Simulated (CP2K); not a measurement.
# A workflow on C2H10BNSi (SMILES BC(C)N[SiH3])

Wanted: a geometry optimisation (PM3), then a structure relaxation of C2H10BNSi. 

The calculation is run with CP2K 2026.2.

4 further runs of the same task are left out: 4 set aside as unsound or not needed.

**1. The system as given**

C2H10BNSi has 15 atoms, charge 0, and is taken as a singlet. SMILES: `BC(C)N[SiH3]`. Geometry: a rough force-field guess. This is one conformer, not always the lowest. The run starts from this shape.

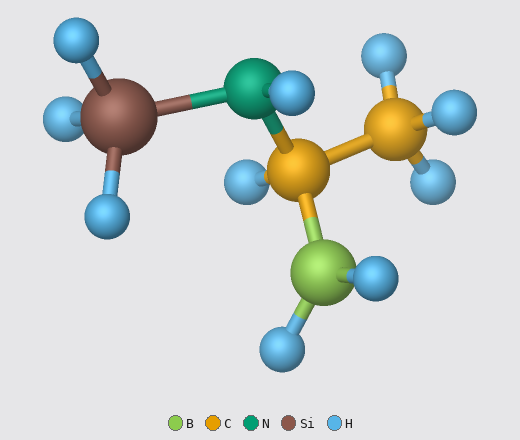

The structure, seen from a chosen angle (boron green, carbon amber, nitrogen teal, silicon brown, hydrogen blue).

**2. A geometry optimisation at PM3 (run 1)**

File molecule.xyz:

```xyz
15

B     -1.231500     0.080600     1.073400
C     -0.075300    -0.537300     0.227100
C      0.731800    -1.421600     1.134800
N      0.875900     0.490700    -0.389100
Si     0.072300     1.194300    -1.885700
H     -1.052600     0.865200     1.965900
H     -2.372500    -0.094700     0.761000
H     -0.468400    -1.176400    -0.563200
H      1.584100    -1.885900     0.608600
H      0.139200    -2.225800     1.614700
H      1.210500    -0.824600     1.988600
H      1.018600     1.260100     0.310100
H      0.962500     2.193400    -2.470300
H     -0.235700     0.152400    -2.829800
H     -1.180900     1.878900    -1.516800
```

File qs.inp:

```
&GLOBAL
 PROJECT qs
 RUN_TYPE GEO_OPT
 PRINT_LEVEL LOW
&END GLOBAL

&FORCE_EVAL
 METHOD Quickstep
 &DFT
  CHARGE 0
  MULTIPLICITY 1
  &QS
   METHOD PM3
   EPS_DEFAULT 1.0E-10
   &SE
    &COULOMB
     CUTOFF [angstrom] 50
     RC_RANGE [angstrom] 0
    &END COULOMB
    &EXCHANGE
     CUTOFF [angstrom] 50
     RC_RANGE [angstrom] 0
    &END EXCHANGE
   &END SE
  &END QS
  &POISSON
   PERIODIC NONE
   POISSON_SOLVER ANALYTIC
  &END POISSON
  &SCF
   SCF_GUESS ATOMIC
   EPS_SCF 1.0E-07
   MAX_SCF 150
   ADDED_MOS 8
   &DIAGONALIZATION
    ALGORITHM STANDARD
   &END DIAGONALIZATION
   &MIXING
    METHOD DIRECT_P_MIXING
    ALPHA 0.4
   &END MIXING
  &END SCF
  &PRINT
   &MOMENTS
    PERIODIC F
    REFERENCE COM
    MAX_MOMENT 1
   &END MOMENTS
   &MULLIKEN OFF
   &END MULLIKEN
   &HIRSHFELD OFF
   &END HIRSHFELD
  &END PRINT
 &END DFT
 ! structure
 &SUBSYS
  ! box in angstrom
  &CELL
   ABC [angstrom] 16 16.4 16.8
   PERIODIC NONE
  &END CELL
  &TOPOLOGY
   COORD_FILE_NAME molecule.xyz
   COORD_FILE_FORMAT XYZ
   &CENTER_COORDINATES
   &END CENTER_COORDINATES
  &END TOPOLOGY
 &END SUBSYS
&END FORCE_EVAL

! ionic moves
&MOTION
 &GEO_OPT
  OPTIMIZER LBFGS
  MAX_ITER 100
  MAX_FORCE 4.5E-04
  RMS_FORCE 3.0E-04
 &END GEO_OPT
 ! extra output
 &PRINT
  &TRAJECTORY
   &EACH
    GEO_OPT 1
   &END EACH
  &END TRAJECTORY
  &FORCES ON
   &EACH
    GEO_OPT 1
   &END EACH
  &END FORCES
  &RESTART OFF
  &END RESTART
  &RESTART_HISTORY OFF
  &END RESTART_HISTORY
 &END PRINT
&END MOTION
```

Launch:

```console
$ OMP_NUM_THREADS=1 cp2k.psmp qs.inp > qs.out
```

The program printed:

```text
CP2K| version string:                                       CP2K version 2026.2
[...]
 GLOBAL| Method name                                                        CP2K
[...]
 GLOBAL| Run type                                                        GEO_OPT
[...]
                             - Atoms:                                         15
[...]
                             - Spherical basis functions:                     30
[...]
 Number of electrons:                                                         30
[...]
     1 P_Mix/Diag. 0.40E+00    0.0     0.72114708       -17.3779727998 -1.74E+01
[...]
  *** SCF run converged in    24 steps ***
[...]
 ENERGY| Total FORCE_EVAL ( QS ) energy [hartree]            -25.112994299397606
[...]
 OPT| Step number                                                              1
[...]
 OPT| Total energy [hartree]                                      -25.1206149339
[...]
 OPT| Step number                                                             48
[...]
 OPT| Total energy [hartree]                                      -25.1254465928
[...]
 OPT| Step number                                                             49
[...]
 OPT| Total energy [hartree]                                      -25.1254475488
[...]
 ***                    GEOMETRY OPTIMIZATION COMPLETED                      ***
[...]
    15 DIIS/Diag.  0.70E-07    0.0     0.00000009       -25.1254475488 -3.55E-14
  *** SCF run converged in    15 steps ***
  Core-core repulsion energy [eV]:                           2119.75968347431353
  Core Hamiltonian energy [eV]:                              -996.07413379543061
  Two-electron integral energy [eV]:                        -3614.76749499327661
  Electronic energy [eV]:                                   -2803.45788129206903
  Total energy [eV]:                                         -683.69819781775516
  Atomic reference energy [eV]:                               683.60429942938185
  Heat of formation [kcal/mol]:                                -2.16534844798194
[...]
 SE_DIPOLE| Moment [Debye]          0.43250656      -0.19229208      -0.62285297
 SE_DIPOLE| Derivative [a.u.]       0.00000000       0.00000000       0.00000000
 ENERGY| Total FORCE_EVAL ( QS ) energy [hartree]            -25.125447548784820
[...]
```

It took 3.3 s on 1 thread of Arm Neoverse N1, shared host; peak memory 0.14 GiB.

The path in brief:

```tsv
step	energy from the first frame kept (eV)	largest force (eV/Å)
1	0.0000	0.7187
3	-0.0488	0.3386
5	-0.0648	0.2311
7	-0.0711	0.1624
9	-0.0773	0.2194
11	-0.0804	0.0614
13	-0.0824	0.1212
15	-0.0845	0.0856
17	-0.0871	0.1469
19	-0.0912	0.1209
21	-0.0951	0.2857
23	-0.0997	0.0833
25	-0.1030	0.1988
27	-0.1063	0.0902
29	-0.1107	0.3267
31	-0.1165	0.1048
33	-0.1214	0.2086
35	-0.1254	0.0901
37	-0.1274	0.0644
39	-0.1288	0.2066
41	-0.1298	0.0411
43	-0.1307	0.1170
45	-0.1312	0.0229
47	-0.1314	0.0320
49	-0.1315	0.0089
50	-0.1315	0.0089
```

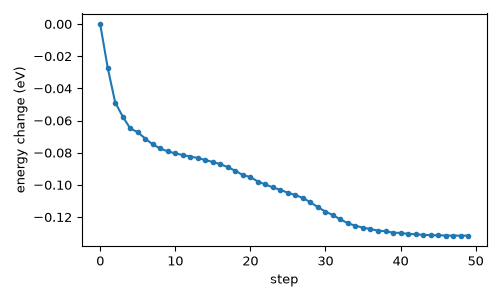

Energy along the run.

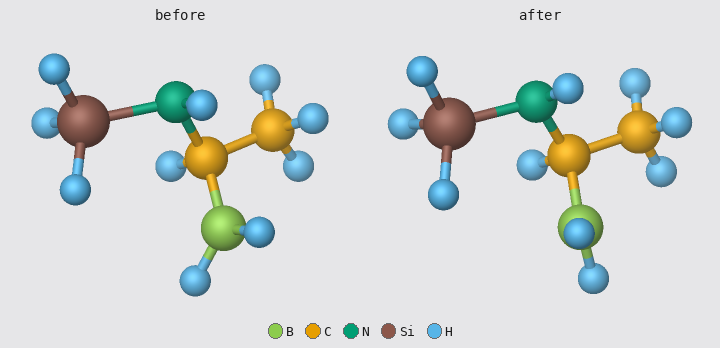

Before and after, at one scale.

After the run. Bond lengths: B1–C2 1.574 Å, C2–C3 1.516 Å, C2–N4 1.472 Å, N4–Si5 1.795 Å, B1–H6 1.185 Å, B1–H7 1.185 Å, C2–H8 1.114 Å, C3–H9 1.098 Å, C3–H10 1.099 Å, C3–H11 1.099 Å, N4–H12 0.998 Å, Si5–H13 1.496 Å, Si5–H14 1.498 Å, Si5–H15 1.501 Å. Some angles: B1–C2–C3 107.5°, B1–C2–N4 114.3°, C3–C2–N4 111.4°, C2–N4–Si5 112.4°, B1–C2–H8 107.4°, C3–C2–H8 110.1°, N4–C2–H8 106.0°, C2–B1–H6 123.1°, C2–B1–H7 121.1°, C2–C3–H9 112.1°.

**3. A structure relaxation at PM3 (run 2)**

molecule.xyz, as its differences from that of step 2:

```diff
@@ -7,4 +7,4 @@
 Si     0.072300     1.194300    -1.885700
-H     -1.052600     0.865200     1.965900
-H     -2.372500    -0.094700     0.761000
+H     -2.119403     0.738378     0.601049
+H     -1.359994    -0.207838     2.226872
 H     -0.468400    -1.176400    -0.563200
```

File calc.inp:

```
&global
    project_name calc
    run_type GEO_OPT
    print_level LOW
&end

&force_eval
    method Quickstep
    &dft
        &qs
            method PM3
            eps_default 1.0E-10
            &se
                &coulomb
                    cutoff [angstrom] 50
                    rc_range [angstrom] 0
                &end
                &exchange
                    cutoff [angstrom] 50
                    rc_range [angstrom] 0
                &end
            &end
        &end
        &poisson
            periodic NONE
            poisson_solver ANALYTIC
        &end
        &scf
            scf_guess ATOMIC
            eps_scf 1.0E-07
            max_scf 150
            added_mos 8
            &diagonalization
                algorithm STANDARD
            &end
            &mixing
                method DIRECT_P_MIXING
                alpha 0.4
            &end
        &end
        &print
            &moments
                periodic F
                reference COM
                max_moment 1
            &end
            &mulliken OFF
            &end
            &hirshfeld OFF
            &end
        &end
    &end
    &subsys
        &cell
            abc 15.7 16.4 17.1
            periodic NONE
        &end
        &topology
            coord_file_name molecule.xyz
            coord_file_format XYZ
            &center_coordinates
            &end
        &end
    &end
&end

&motion
    &geo_opt
        optimizer LBFGS
        max_iter 100
        max_force 4.5E-04
        rms_force 3.0E-04
    &end
    &print
        &trajectory
            &each
                geo_opt 1
            &end
        &end
        &forces ON
            &each
                geo_opt 1
            &end
        &end
        &restart OFF
        &end
        &restart_history OFF
        &end
    &end
&end
```

Launch:

```console
$ OMP_NUM_THREADS=1 cp2k.psmp -i calc.inp > calc.out 2>&1
```

The program printed:

```text
CP2K| version string:                                       CP2K version 2026.2
[...]
 GLOBAL| Method name                                                        CP2K
[...]
 GLOBAL| Run type                                                        GEO_OPT
[...]
                             - Atoms:                                         15
[...]
                             - Spherical basis functions:                     30
[...]
 Number of electrons:                                                         30
[...]
     1 P_Mix/Diag. 0.40E+00    0.0     0.72145452       -17.3772568237 -1.74E+01
[...]
  *** SCF run converged in    25 steps ***
[...]
 ENERGY| Total FORCE_EVAL ( QS ) energy [hartree]            -25.111470177955901
[...]
 OPT| Step number                                                              1
[...]
 OPT| Total energy [hartree]                                      -25.1192883272
[...]
 OPT| Step number                                                             60
[...]
 OPT| Total energy [hartree]                                      -25.1253841968
[...]
 OPT| Step number                                                             61
[...]
 OPT| Total energy [hartree]                                      -25.1253868593
[...]
 ***                    GEOMETRY OPTIMIZATION COMPLETED                      ***
[...]
    14 DIIS/Diag.  0.56E-07    0.0     0.00000007       -25.1253868593 -1.63E-13
  *** SCF run converged in    14 steps ***
  Core-core repulsion energy [eV]:                           2119.10719399299387
  Core Hamiltonian energy [eV]:                              -996.11798008840867
  Two-electron integral energy [eV]:                        -3613.37152055620254
  Electronic energy [eV]:                                   -2802.80374036651028
  Total energy [eV]:                                         -683.69654637351607
  Atomic reference energy [eV]:                               683.60429942938185
  Heat of formation [kcal/mol]:                                -2.12726523609753
[...]
 SE_DIPOLE| Moment [Debye]          0.45056762      -0.16685709      -0.61146070
 SE_DIPOLE| Derivative [a.u.]       0.00000000       0.00000000       0.00000000
 ENERGY| Total FORCE_EVAL ( QS ) energy [hartree]            -25.125386859323093
[...]
```

Run time: 3.9 s. Hardware: 1 thread of Arm Neoverse N1, shared host; peak memory 0.14 GiB.

Step by step:

```tsv
step	energy from the first frame kept (eV)	largest force (eV/Å)
1	0.0000	0.7315
4	-0.0676	0.7512
7	-0.0871	0.2066
10	-0.0984	0.0985
13	-0.1014	0.2773
16	-0.1035	0.0584
19	-0.1061	0.0557
22	-0.1082	0.2681
25	-0.1120	0.1004
28	-0.1180	0.0810
31	-0.1284	0.2898
34	-0.1395	0.1250
37	-0.1468	0.1853
40	-0.1515	0.2164
43	-0.1556	0.0990
46	-0.1603	0.1378
49	-0.1619	0.1098
52	-0.1634	0.0437
55	-0.1648	0.0647
58	-0.1657	0.0210
61	-0.1659	0.0168
62	-0.1659	0.0168
```

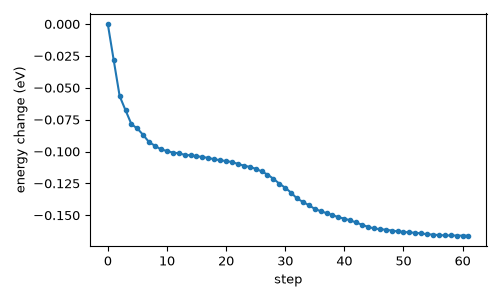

Energy along the run.

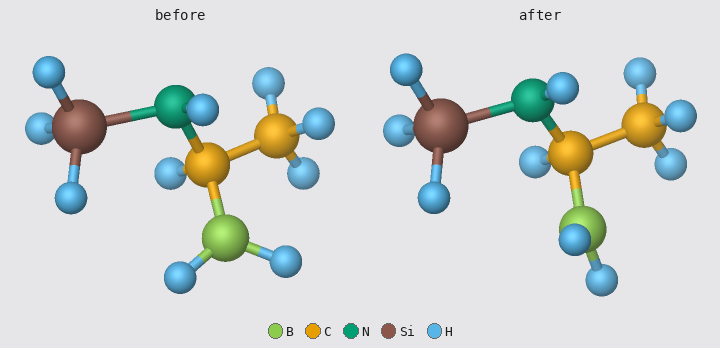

Before and after, at one scale.

After the run. Bond lengths: B1–C2 1.573 Å, C2–C3 1.516 Å, C2–N4 1.472 Å, N4–Si5 1.794 Å, B1–H6 1.185 Å, B1–H7 1.185 Å, C2–H8 1.114 Å, C3–H9 1.098 Å, C3–H10 1.098 Å, C3–H11 1.099 Å, N4–H12 0.998 Å, Si5–H13 1.496 Å, Si5–H14 1.498 Å, Si5–H15 1.500 Å. Some angles: B1–C2–C3 107.7°, B1–C2–N4 114.4°, C3–C2–N4 111.3°, C2–N4–Si5 112.7°, B1–C2–H8 107.2°, C3–C2–H8 110.1°, N4–C2–H8 106.0°, C2–B1–H6 123.1°, C2–B1–H7 121.1°, C2–C3–H9 112.2°.

**4. Results**

```
                           quantity          value
run 1, PM3: total energy at the end   -25.12545 Eh
          run 1, PM3: dipole moment         0.78 D
      run 1, PM3: heat of formation  -2.2 kcal/mol
run 2, PM3: total energy at the end   -25.12539 Eh
      run 2, PM3: heat of formation  -2.1 kcal/mol
```

What this shows: The optimisation (run 1, PM3) took 49 steps. The optimisation (run 2, PM3) took 61 steps.
